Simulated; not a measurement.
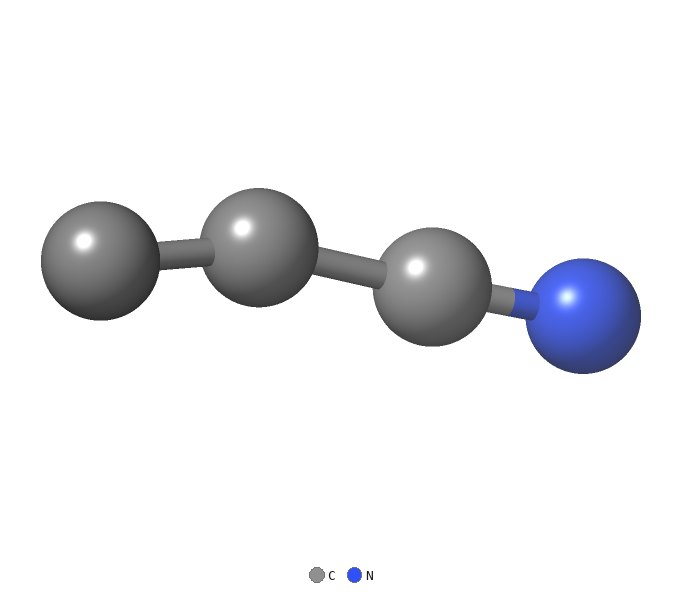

Charge 0, doublet. Computed geometry: PBE-D4/def2-SVP optimisation. No frequency run is at hand to confirm it as a minimum. Method: UKS PBE-D4/def2-SVP.

**Estimate the ⟨S²⟩ of the determinant.**

0.760.

**What is the dipole moment?**

1.36 D.

Run time: the run behind this (4 atoms in its input) needed 33 s of wall time on 2 threads of Arm Neoverse N1. The host was shared, and the program was a development build.
